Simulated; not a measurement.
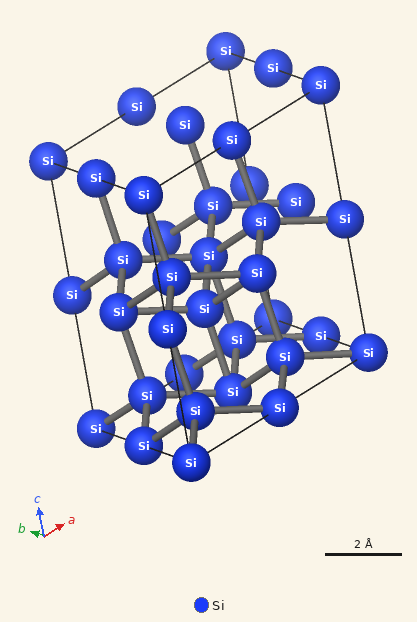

Fig. 1: The structure as given in the input (ball-and-stick view of the cell of the calculation, seen slightly off an axis). An atom can appear more than once, as a periodic image. Near neighbours in the periodic cell (some may lie outside the picture): Si has 4 Si at 2.31 to 2.39 Å; Si has 5 Si at 2.31 to 2.39 Å.

**Run report: Si, nudged elastic band (part 1 of 2)**

Si (defect cell, 17 atoms in the cell), computed with DFT PBE-D3(BJ), scalar-relativistic, plane waves, PAW, PAW set soft_1, no spin polarisation.

It belongs to a series of runs on one base structure; here: band between the two ends.

## Input
```yaml
crystal:
  lattice:
    - [0.0, 5.43, 5.43]
    - [5.43, 0.0, 5.43]
    - [5.43, 5.43, 0.0]
  atoms:
    - { symbol: Si, position: [0.0007189, 0.00027833, 0.00036679] }
    - { symbol: Si, position: [0.12479899, 0.12515299, 0.12517856] }
    - { symbol: Si, position: [0.00053495, -1.339e-05, 0.49897261] }
    - { symbol: Si, position: [0.12269663, 0.1211191, 0.62804847] }
    - { symbol: Si, position: [0.0005179, 0.49894684, 5.01e-05] }
    - { symbol: Si, position: [0.12268418, 0.62796263, 0.12123825] }
    - { symbol: Si, position: [-0.0050094, 0.5013614, 0.50147161] }
    - { symbol: Si, position: [0.12237676, 0.6276875, 0.62774829] }
    - { symbol: Si, position: [0.49855736, 0.00031351, 0.00039995] }
    - { symbol: Si, position: [0.62830851, 0.12161495, 0.12174912] }
    - { symbol: Si, position: [0.50275783, -0.00756771, 0.50211818] }
    - { symbol: Si, position: [0.62814855, 0.1211929, 0.6280739] }
    - { symbol: Si, position: [0.5027683, 0.50202285, -0.00748943] }
    - { symbol: Si, position: [0.62813169, 0.62799048, 0.12130914] }
    - { symbol: Si, position: [0.50236771, 0.50149069, 0.5015961] }
    - { symbol: Si, position: [0.62640509, 0.62377473, 0.62386335] }
    - { symbol: Si, position: [0.37637746, 0.3738131, 0.3738833] }
basis:
  ecutwfc: 420.0
kpoints:
  mp_grid: { grid: [2, 2, 2] }
hamiltonian:
  xc: pbe
  dispersion: d3bj
  pseudopotentials: { kind: paw, paw: { folder: soft_1 } }
scf:
  occupations: { method: gaussian, width: 0.02 }
  lower_state_search: "off"
neb:
  images: 7
  f_tol: 0.05
  initial_path: linear
  max_iterations: 23
  final_atoms:
    - { symbol: Si, position: [-0.00064105, 0.00093039, -6.431e-05] }
    - { symbol: Si, position: [0.1228198, 0.12307737, 0.12289105] }
    - { symbol: Si, position: [-0.00294987, -0.00300788, 0.50301592] }
    - { symbol: Si, position: [0.12276427, 0.12304123, 0.63137585] }
    - { symbol: Si, position: [-0.00307474, 0.5033616, -0.00310602] }
    - { symbol: Si, position: [0.12246414, 0.63239444, 0.12258927] }
    - { symbol: Si, position: [-0.00310293, 0.50334861, 0.50288065] }
    - { symbol: Si, position: [0.12631818, 0.62469523, 0.62450909] }
    - { symbol: Si, position: [0.50287581, -0.00298465, -0.00295577] }
    - { symbol: Si, position: [0.63078759, 0.12317988, 0.12302494] }
    - { symbol: Si, position: [0.50283904, -0.0029887, 0.50310195] }
    - { symbol: Si, position: [0.62462598, 0.12603112, 0.62467838] }
    - { symbol: Si, position: [0.50267606, 0.5034091, -0.00304652] }
    - { symbol: Si, position: [0.62449565, 0.62473206, 0.12620933] }
    - { symbol: Si, position: [0.50007943, 0.49989068, 0.50000492] }
    - { symbol: Si, position: [0.6244692, 0.62472371, 0.6245679] }
    - { symbol: Si, position: [0.24939326, 0.250913, 0.2499216] }
  order_check: false
```

Run on 1 thread of Arm Neoverse V2, 24 GiB of memory available, shared host.

Launch command:
```bash
dft run input.yaml --threads 1 --pin off --max-ram 3072MiB --backend cpu --events-out ev --progress --plain --runs-dir out
```

## Log
```
Warning: neb: disabling space-group detection — the band's intermediate images generally break the endpoint symmetry, so no spatial operation reduces the k-mesh or symmetrises the density, except that a semilocal band can use its path's symmetry ahead of convergence; time reversal is kept, so that k and −k are solved as one point where they differ and the mesh holds both, and exact exchange and, on two spinor components, a DFT+U term hold to it where the run has them: on two components no moment then forms, and a state that bears one, which a typed moment (crystal.atoms[].spin; refused beside efield: under a hybrid functional) reaches, can lie lower, under hf by electronvolts; crystal.symmetry.detect: false (a key that needs symmetry detection or time reversal refuses this as the deck is read) with time_reversal: false beside it drops time reversal too
Engine: dft, aarch64-unknown-linux-gnu
Pseudopotentials: kind: paw
Pseudopotential: Si, paw, valence charge 4, recommended cutoff 420 eV (normal), [file]
Functional definition: PBE
  parameter kappa = 0.804
  parameter beta = 0.06672455060314922
  exchange = pbe_x(kappa = kappa, mu = beta*pi^2/3)
  correlation = pbe_c(beta = beta)
NEB image 0
Crystal: 17 atoms, lattice volume = 320.206 Å³
Basis set: ecut = 420 eV, 6231 PW (Γ), exchange–correlation on 108×108×108 points (8 copies of the dense FFT grid, shifted against one another)
Bands: 51, of which v1, the nominal top of the filled ones, is band 34 counted from 1 (33 counted from 0)
Symmetry: 1 space group operations
k-points: 8
Non-local potential: Si, projectors of the file, l = 0: 2, l = 1: 2, l = 2: 1
PAW form: soft (Blöchl's): semilocal exchange-correlation on the pseudo side does not see the compensation charge
PAW one-centre angular grid: Si, 110 points (default); XC on 64 Gauss nodes
Initial density: superposition of atomic densities (chi_scale 0.1, normalization cell)
Initial wavefunctions: pseudopotential atomic-orbital guess
Functional: x = pbe(κ = 0.804, μ = 0.2195149727645171), c = pbe(β = 0.06672455060314922)
SCF iter   1: F=—  HF=-10811.809063 eV  |F-HF|=—  |Δ(HF+E_count)|=         —  Δρ=4.52e-2  dr2=6.38e0  ethr=3.10e-3  ⟨swp⟩=9.0  Hψ=2317  notcnv=0  defer=24
preconditioner: auto → Resta (q_TF=auto, 2.107 Å⁻¹)  ε∞=5.4  [insulator: Δε(μ)=0.163 eV  Ē_g=8.115 eV  σ=0.020 eV  W_gap=0.66  n_scr=58 (ndim 8)  ℏωp=17.1 eV  f_vac=0.000  D(μ)=19.28/eV (n_scr^D=180)  ε∞_Penn≈5.4]
SCF iter   2: F=—  HF=-10810.701561 eV  |F-HF|=—  |Δ(HF+E_count)|=    1.11e0  Δρ=2.62e-2  dr2=2.17e0  ethr=3.10e-3  ⟨swp⟩=1.6  Hψ=495  notcnv=0  defer=37
SCF iter   3: F=—  HF=-10810.183628 eV  |F-HF|=—  |Δ(HF+E_count)|=   5.18e-1  Δρ=2.34e-3  dr2=2.09e-2  ethr=3.10e-3  ⟨swp⟩=3.0  Hψ=662  notcnv=0  defer=37
SCF iter   4: F=—  HF=-10810.198860 eV  |F-HF|=—  |Δ(HF+E_count)|=   1.52e-2  Δρ=7.36e-4  dr2=2.49e-3  ethr=3.07e-5  ⟨swp⟩=2.5  Hψ=559  notcnv=0  defer=77
SCF iter   5: F=—  HF=-10810.201528 eV  |F-HF|=—  |Δ(HF+E_count)|=   2.67e-3  Δρ=1.25e-4  dr2=1.45e-4  ethr=3.66e-6  ⟨swp⟩=2.0  Hψ=651  notcnv=0  defer=77
SCF iter   6: F=—  HF=-10810.201583 eV  |F-HF|=—  |Δ(HF+E_count)|=   5.54e-5  Δρ=3.73e-5  dr2=1.08e-5  ethr=2.13e-7  ⟨swp⟩=2.0  Hψ=520  notcnv=0  defer=77
SCF iter   7: F=—  HF=-10810.201476 eV  |F-HF|=—  |Δ(HF+E_count)|=   1.08e-4  Δρ=8.26e-6  dr2=3.91e-7  ethr=1.58e-8  ⟨swp⟩=2.1  Hψ=580  notcnv=0  defer=77
SCF iter   8: F=-10810.201476 eV  HF=-10810.201476 eV  |F-HF|=1.67e-8  |Δ(HF+E_count)|=   3.81e-7  Δρ=2.08e-6  dr2=2.05e-8  ethr=1.47e-10  ⟨swp⟩=5.0  Hψ=1379  notcnv=0
SCF 1 converged in 8 iterations: F = -10810.201476 eV  dr2 = 2.05e-8
  greatest PAW one-centre occupation: 0.713 electrons in one spin orbital (limit 2), on the Si atom at site 16 (counted from 0), in its partial waves of l = 0
NSCF: frozen V_eff on 8 k-points
NEB image 8
SCF iter   1: F=—  HF=-10811.808846 eV  |F-HF|=—  |Δ(HF+E_count)|=         —  Δρ=4.52e-2  dr2=6.38e0  ethr=3.10e-3  ⟨swp⟩=9.8  Hψ=2381  notcnv=0  defer=19
preconditioner: auto → Resta (q_TF=auto, 2.107 Å⁻¹)  ε∞=5.5  [insulator: Δε(μ)=0.165 eV  Ē_g=8.111 eV  σ=0.020 eV  W_gap=0.67  n_scr=58 (ndim 8)  ℏωp=17.1 eV  f_vac=0.000  D(μ)=19.28/eV (n_scr^D=180)  ε∞_Penn≈5.5]
SCF iter   2: F=—  HF=-10810.701659 eV  |F-HF|=—  |Δ(HF+E_count)|=    1.11e0  Δρ=2.61e-2  dr2=2.17e0  ethr=3.10e-3  ⟨swp⟩=1.6  Hψ=487  notcnv=0  defer=42
SCF iter   3: F=—  HF=-10810.183775 eV  |F-HF|=—  |Δ(HF+E_count)|=   5.18e-1  Δρ=2.34e-3  dr2=2.09e-2  ethr=3.10e-3  ⟨swp⟩=3.0  Hψ=662  notcnv=0  defer=42
SCF iter   4: F=—  HF=-10810.199017 eV  |F-HF|=—  |Δ(HF+E_count)|=   1.52e-2  Δρ=7.30e-4  dr2=2.44e-3  ethr=3.08e-5  ⟨swp⟩=2.5  Hψ=555  notcnv=0  defer=77
SCF iter   5: F=—  HF=-10810.201654 eV  |F-HF|=—  |Δ(HF+E_count)|=   2.64e-3  Δρ=1.25e-4  dr2=1.45e-4  ethr=3.59e-6  ⟨swp⟩=2.0  Hψ=651  notcnv=0  defer=77
SCF iter   6: F=—  HF=-10810.201704 eV  |F-HF|=—  |Δ(HF+E_count)|=   5.02e-5  Δρ=3.70e-5  dr2=1.05e-5  ethr=2.13e-7  ⟨swp⟩=2.0  Hψ=520  notcnv=0  defer=77
SCF iter   7: F=—  HF=-10810.201612 eV  |F-HF|=—  |Δ(HF+E_count)|=   9.22e-5  Δρ=7.98e-6  dr2=3.88e-7  ethr=1.55e-8  ⟨swp⟩=2.0  Hψ=565  notcnv=0  defer=77
SCF iter   8: F=-10810.201613 eV  HF=-10810.201612 eV  |F-HF|=1.44e-8  |Δ(HF+E_count)|=   3.67e-7  Δρ=2.07e-6  dr2=2.12e-8  ethr=1.47e-10  ⟨swp⟩=5.0  Hψ=1357  notcnv=0
SCF 2 converged in 8 iterations: F = -10810.201613 eV  dr2 = 2.12e-8
NSCF: frozen V_eff on 8 k-points
NEB end point (image 0): max|allowed force component| = 2.034e-2 eV/Å (the criterion of neb.relax_end_points is 1.000e-2)
NEB end point (image 8): max|allowed force component| = 1.339e-2 eV/Å (the criterion of neb.relax_end_points is 1.000e-2)
NEB image 1
SCF iter   1: F=—  HF=-10811.615174 eV  |F-HF|=—  |Δ(HF+E_count)|=         —  Δρ=4.55e-2  dr2=6.63e0  ethr=3.10e-3  ⟨swp⟩=8.9  Hψ=2331  notcnv=0  defer=25
preconditioner: auto → Resta (q_TF=auto, 2.107 Å⁻¹)  ε∞=5.4  [insulator: Δε(μ)=0.020 eV  Ē_g=8.113 eV  σ=0.020 eV  W_gap=0.52  n_scr=58 (ndim 8)  ℏωp=17.1 eV  f_vac=0.000  D(μ)=23.91/eV (n_scr^D=282)  ε∞_Penn≈5.4]
SCF iter   2: F=—  HF=-10810.452458 eV  |F-HF|=—  |Δ(HF+E_count)|=    1.16e0  Δρ=2.62e-2  dr2=2.18e0  ethr=3.10e-3  ⟨swp⟩=2.0  Hψ=520  notcnv=0  defer=59
SCF iter   3: F=—  HF=-10809.937618 eV  |F-HF|=—  |Δ(HF+E_count)|=   5.15e-1  Δρ=2.63e-3  dr2=4.29e-2  ethr=3.10e-3  ⟨swp⟩=3.0  Hψ=660  notcnv=0  defer=59
SCF iter   4: F=—  HF=-10809.945225 eV  |F-HF|=—  |Δ(HF+E_count)|=   7.61e-3  Δρ=1.27e-3  dr2=6.24e-3  ethr=6.30e-5  ⟨swp⟩=3.8  Hψ=614  notcnv=0  defer=77
SCF iter   5: F=—  HF=-10809.951263 eV  |F-HF|=—  |Δ(HF+E_count)|=   6.04e-3  Δρ=2.19e-4  dr2=3.61e-4  ethr=9.18e-6  ⟨swp⟩=2.0  Hψ=650  notcnv=0  defer=77
SCF iter   6: F=—  HF=-10809.951411 eV  |F-HF|=—  |Δ(HF+E_count)|=   1.49e-4  Δρ=7.16e-5  dr2=3.56e-5  ethr=5.30e-7  ⟨swp⟩=2.0  Hψ=531  notcnv=0  defer=77
SCF iter   7: F=—  HF=-10809.951329 eV  |F-HF|=—  |Δ(HF+E_count)|=   8.24e-5  Δρ=1.66e-5  dr2=1.22e-6  ethr=5.23e-8  ⟨swp⟩=2.4  Hψ=631  notcnv=0  defer=77
SCF iter   8: F=-10809.951331 eV  HF=-10809.951330 eV  |F-HF|=6.87e-8  |Δ(HF+E_count)|=   1.62e-6  Δρ=4.15e-6  dr2=7.40e-8  ethr=1.47e-10  ⟨swp⟩=5.0  Hψ=1457  notcnv=0
SCF 3 converged in 8 iterations: F = -10809.951331 eV  dr2 = 7.40e-8
  greatest PAW one-centre occupation: 0.711 electrons in one spin orbital (limit 2), on the Si atom at site 16 (counted from 0), in its partial waves of l = 0
[...]
NEB image 2
preconditioner: auto → Resta (q_TF=auto, 2.107 Å⁻¹)  ε∞=5.4  [insulator: Δε(μ)=0.052 eV  Ē_g=8.124 eV  σ=0.020 eV  W_gap=0.93  n_scr=58 (ndim 8)  ℏωp=17.1 eV  f_vac=0.000  D(μ)=3.52/eV (n_scr^D=14)  ε∞_Penn≈5.4]
preconditioner: auto → Kerker (q_TF=auto, 2.107 Å⁻¹)  [metal: Δε(μ)=0.006 eV  Ē_g=8.062 eV  σ=0.020 eV  W_gap=0.17  n_scr=58 (ndim 8)  ℏωp=17.1 eV  f_vac=0.000  D(μ)=19.46/eV (n_scr^D=180)]
  greatest PAW one-centre occupation: 0.700 electrons in one spin orbital (limit 2), on the Si atom at site 16 (counted from 0), in its partial waves of l = 0
NEB image 3
preconditioner: auto → Resta (q_TF=auto, 2.107 Å⁻¹)  ε∞=5.4  [insulator: Δε(μ)=0.197 eV  Ē_g=8.137 eV  σ=0.020 eV  W_gap=0.63  n_scr=58 (ndim 8)  ℏωp=17.1 eV  f_vac=0.000  D(μ)=19.24/eV (n_scr^D=180)  ε∞_Penn≈5.4]
NEB image 4
preconditioner: auto → Resta (q_TF=auto, 2.107 Å⁻¹)  ε∞=5.4  [insulator: Δε(μ)=0.486 eV  Ē_g=8.143 eV  σ=0.020 eV  W_gap=0.65  n_scr=58 (ndim 8)  ℏωp=17.1 eV  f_vac=0.000  D(μ)=20.66/eV (n_scr^D=180)  ε∞_Penn≈5.4]
  greatest PAW one-centre occupation: 0.699 electrons in one spin orbital (limit 2), on the Si atom at site 16 (counted from 0), in its partial waves of l = 0
NEB image 5
preconditioner: auto → Resta (q_TF=auto, 2.107 Å⁻¹)  ε∞=5.4  [insulator: Δε(μ)=0.191 eV  Ē_g=8.136 eV  σ=0.020 eV  W_gap=0.60  n_scr=58 (ndim 8)  ℏωp=17.1 eV  f_vac=0.000  D(μ)=19.12/eV (n_scr^D=180)  ε∞_Penn≈5.4]
NEB image 6
preconditioner: auto → Resta (q_TF=auto, 2.107 Å⁻¹)  ε∞=5.4  [insulator: Δε(μ)=0.056 eV  Ē_g=8.122 eV  σ=0.020 eV  W_gap=0.95  n_scr=58 (ndim 8)  ℏωp=17.1 eV  f_vac=0.000  D(μ)=3.06/eV (n_scr^D=14)  ε∞_Penn≈5.4]
  greatest PAW one-centre occupation: 0.701 electrons in one spin orbital (limit 2), on the Si atom at site 16 (counted from 0), in its partial waves of l = 0
NEB image 7
preconditioner: auto → Resta (q_TF=auto, 2.107 Å⁻¹)  ε∞=5.5  [insulator: Δε(μ)=0.020 eV  Ē_g=8.109 eV  σ=0.020 eV  W_gap=0.52  n_scr=58 (ndim 8)  ℏωp=17.1 eV  f_vac=0.000  D(μ)=25.75/eV (n_scr^D=306)  ε∞_Penn≈5.5]
NEB iter   1: max|band force component| = 1.550e0 eV/Å  barrier→ = 0.9431 eV  barrier← = 0.9432 eV  Δτ_max = 0.1309 Å  (74 SCF iters)
NEB image 1
Initial density: handed on by an earlier stage of this run
Initial wavefunctions: those handed on with the density
preconditioner: auto → Resta (q_TF=auto, 2.107 Å⁻¹)  ε∞=5.6  [insulator: Δε(μ)=0.158 eV  Ē_g=7.978 eV  σ=0.020 eV  W_gap=0.65  n_scr=58 (ndim 8)  ℏωp=17.1 eV  f_vac=0.000  D(μ)=19.25/eV (n_scr^D=180)  ε∞_Penn≈5.6]
  greatest PAW one-centre occupation: 0.709 electrons in one spin orbital (limit 2), on the Si atom at site 16 (counted from 0), in its partial waves of l = 0
NEB image 2
preconditioner: auto → Kerker (q_TF=auto, 2.107 Å⁻¹)  [metal: Δε(μ)=0.003 eV  Ē_g=7.975 eV  σ=0.020 eV  W_gap=0.07  n_scr=58 (ndim 8)  ℏωp=17.1 eV  f_vac=0.000  D(μ)=34.97/eV (n_scr^D=530)]
  greatest PAW one-centre occupation: 0.698 electrons in one spin orbital (limit 2), on the Si atom at site 16 (counted from 0), in its partial waves of l = 0
NEB image 3
preconditioner: auto → Kerker (q_TF=auto, 2.107 Å⁻¹)  [metal: Δε(μ)=0.004 eV  Ē_g=7.989 eV  σ=0.020 eV  W_gap=0.11  n_scr=58 (ndim 8)  ℏωp=17.1 eV  f_vac=0.000  D(μ)=13.96/eV (n_scr^D=112)]
  greatest PAW one-centre occupation: 0.696 electrons in one spin orbital (limit 2), on the Si atom at site 16 (counted from 0), in its partial waves of l = 0
NEB image 4
preconditioner: auto → Kerker (q_TF=auto, 2.107 Å⁻¹)  [metal: Δε(μ)=0.007 eV  Ē_g=7.995 eV  σ=0.020 eV  W_gap=0.18  n_scr=58 (ndim 8)  ℏωp=17.1 eV  f_vac=0.000  D(μ)=13.74/eV (n_scr^D=112)]
  greatest PAW one-centre occupation: 0.693 electrons in one spin orbital (limit 2), on the Si atom at site 16 (counted from 0), in its partial waves of l = 0
NEB image 5
preconditioner: auto → Kerker (q_TF=auto, 2.107 Å⁻¹)  [metal: Δε(μ)=0.003 eV  Ē_g=7.989 eV  σ=0.020 eV  W_gap=0.09  n_scr=58 (ndim 8)  ℏωp=17.1 eV  f_vac=0.000  D(μ)=14.02/eV (n_scr^D=112)]
NEB image 6
preconditioner: auto → Kerker (q_TF=auto, 2.107 Å⁻¹)  [metal: Δε(μ)=0.001 eV  Ē_g=7.977 eV  σ=0.020 eV  W_gap=0.03  n_scr=58 (ndim 8)  ℏωp=17.1 eV  f_vac=0.000  D(μ)=33.61/eV (n_scr^D=458)]
preconditioner: auto → Resta (q_TF=auto, 2.107 Å⁻¹)  ε∞=5.6  [insulator: Δε(μ)=0.138 eV  Ē_g=7.972 eV  σ=0.020 eV  W_gap=0.51  n_scr=58 (ndim 8)  ℏωp=17.1 eV  f_vac=0.000  D(μ)=37.72/eV (n_scr^D=530)  ε∞_Penn≈5.6]
NEB image 7
preconditioner: auto → Resta (q_TF=auto, 2.107 Å⁻¹)  ε∞=5.6  [insulator: Δε(μ)=0.160 eV  Ē_g=7.978 eV  σ=0.020 eV  W_gap=0.65  n_scr=58 (ndim 8)  ℏωp=17.1 eV  f_vac=0.000  D(μ)=19.27/eV (n_scr^D=180)  ε∞_Penn≈5.6]
  greatest PAW one-centre occupation: 0.710 electrons in one spin orbital (limit 2), on the Si atom at site 16 (counted from 0), in its partial waves of l = 0
NEB iter   2: max|band force component| = 7.754e-1 eV/Å  barrier→ = 0.5010 eV  barrier← = 0.5012 eV  Δτ_max = 0.1916 Å  (48 SCF iters)
[... from here on the SCF iterations and repeated set-up lines of each step are left out, up to the last step ...]
NEB image 1
NEB image 2
NEB image 3
NEB image 4
NEB image 5
NEB image 6
NEB image 7
NEB iter   3: max|band force component| = 1.955e-1 eV/Å  barrier→ = 0.3295 eV  barrier← = 0.3296 eV  CI = image 5  Δτ_max = 0.1156 Å  (46 SCF iters)
NEB image 1
NEB image 2
NEB image 3
NEB image 4
NEB image 5
NEB image 6
NEB image 7
NEB iter   4: max|band force component| = 1.884e-1 eV/Å  barrier→ = 0.3070 eV  barrier← = 0.3071 eV  CI = image 4  Δτ_max = 0.1238 Å  (45 SCF iters)
NEB image 1
NEB image 2
NEB image 3
NEB image 4
NEB image 5
NEB image 6
NEB image 7
NEB iter   5: max|band force component| = 8.638e-2 eV/Å  barrier→ = 0.3049 eV  barrier← = 0.3051 eV  CI = image 4  Δτ_max = 0.0864 Å  (42 SCF iters)
NEB image 1
NEB image 2
NEB image 3
NEB image 4
NEB image 5
NEB image 6
NEB image 7
NEB iter   6: max|band force component| = 1.247e-1 eV/Å  barrier→ = 0.3035 eV  barrier← = 0.3037 eV  CI = image 4  Δτ_max = 0.0365 Å  (40 SCF iters)
NEB image 1
preconditioner: auto → Resta (q_TF=auto, 2.107 Å⁻¹)  ε∞=5.6  [insulator: Δε(μ)=0.173 eV  Ē_g=7.967 eV  σ=0.020 eV  W_gap=0.66  n_scr=58 (ndim 8)  ℏωp=17.1 eV  f_vac=0.000  D(μ)=19.28/eV (n_scr^D=180)  ε∞_Penn≈5.6]
NEB image 2
preconditioner: auto → Resta (q_TF=auto, 2.107 Å⁻¹)  ε∞=5.6  [insulator: Δε(μ)=0.076 eV  Ē_g=7.943 eV  σ=0.020 eV  W_gap=0.66  n_scr=58 (ndim 8)  ℏωp=17.1 eV  f_vac=0.000  D(μ)=19.27/eV (n_scr^D=180)  ε∞_Penn≈5.6]
NEB image 3
preconditioner: auto → Resta (q_TF=auto, 2.107 Å⁻¹)  ε∞=5.6  [insulator: Δε(μ)=0.069 eV  Ē_g=7.936 eV  σ=0.020 eV  W_gap=0.99  n_scr=58 (ndim 8)  ℏωp=17.1 eV  f_vac=0.000  D(μ)=1.57/eV (n_scr^D=0)  ε∞_Penn≈5.6]
NEB image 4
preconditioner: auto → Kerker (q_TF=auto, 2.107 Å⁻¹)  [metal: Δε(μ)=0.006 eV  Ē_g=7.948 eV  σ=0.020 eV  W_gap=0.16  n_scr=58 (ndim 8)  ℏωp=17.1 eV  f_vac=0.000  D(μ)=13.81/eV (n_scr^D=112)]
  greatest PAW one-centre occupation: 0.687 electrons in one spin orbital (limit 2), on the Si atom at site 16 (counted from 0), in its partial waves of l = 0
NEB image 5
preconditioner: auto → Kerker (q_TF=auto, 2.107 Å⁻¹)  [metal: Δε(μ)=0.020 eV  Ē_g=7.935 eV  σ=0.020 eV  W_gap=0.50  n_scr=58 (ndim 8)  ℏωp=17.1 eV  f_vac=0.000  D(μ)=16.89/eV (n_scr^D=168)]
preconditioner: auto → Resta (q_TF=auto, 2.107 Å⁻¹)  ε∞=5.7  [insulator: Δε(μ)=0.058 eV  Ē_g=7.934 eV  σ=0.020 eV  W_gap=0.50  n_scr=58 (ndim 8)  ℏωp=17.1 eV  f_vac=0.000  D(μ)=20.20/eV (n_scr^D=180)  ε∞_Penn≈5.7]
NEB image 6
preconditioner: auto → Resta (q_TF=auto, 2.107 Å⁻¹)  ε∞=5.6  [insulator: Δε(μ)=0.076 eV  Ē_g=7.944 eV  σ=0.020 eV  W_gap=0.65  n_scr=58 (ndim 8)  ℏωp=17.1 eV  f_vac=0.000  D(μ)=19.27/eV (n_scr^D=180)  ε∞_Penn≈5.6]
NEB image 7
preconditioner: auto → Resta (q_TF=auto, 2.107 Å⁻¹)  ε∞=5.6  [insulator: Δε(μ)=0.174 eV  Ē_g=7.968 eV  σ=0.020 eV  W_gap=0.65  n_scr=58 (ndim 8)  ℏωp=17.1 eV  f_vac=0.000  D(μ)=19.26/eV (n_scr^D=180)  ε∞_Penn≈5.6]
NEB image 1
NSCF: frozen V_eff on 8 k-points
NEB image 2
NSCF: frozen V_eff on 8 k-points
NEB image 3
NSCF: frozen V_eff on 8 k-points
NEB image 5
NSCF: frozen V_eff on 8 k-points
NEB image 6
NSCF: frozen V_eff on 8 k-points
NEB image 7
NSCF: frozen V_eff on 8 k-points
NEB image 4
NSCF: frozen V_eff on 8 k-points
the band table was solved once a step of the walk had ended and its energy, with any forces and stress, was formed, with the checks that follow a solve (2237 applications of the Hamiltonian). They found nothing against the state; the energy, forces and stress were not computed again (output.eigenvalues in the input reference)
NEB iter   7: max|band force component| = 3.974e-2 eV/Å  barrier→ = 0.3036 eV  barrier← = 0.3037 eV  CI = image 4  Δτ_max = 0.0000 Å  (33 SCF iters)
```

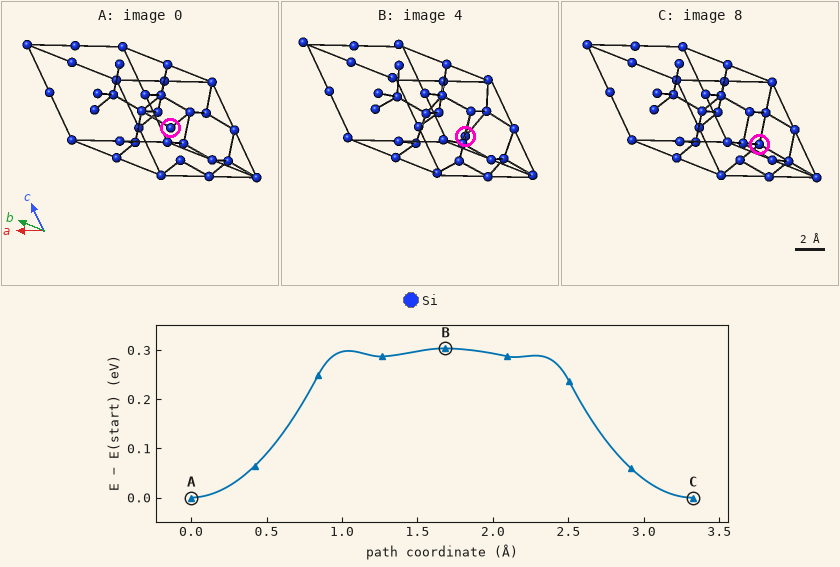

Fig. 2: Images of the last band (counted from 0; ball-and-stick, reduced simulation cell, seen at an oblique angle), with the moving atom and its periodic copies ringed, above the energy along the path; the line is a cubic interpolation that uses the forces. The highest image is number 4, 0.304 eV above the start and 0.304 eV above the end (the climbing image); start and end have the same energy. The path is 3.33 Å long, and Si17 moves most (2.34 Å). The band converged in 7 iterations.

Cost: the PBE-D3(BJ) path search behind this (17 atoms in its input) needed 5.8 min of wall time on one thread of Arm Neoverse V2. The machine was shared, and the program was a development build.
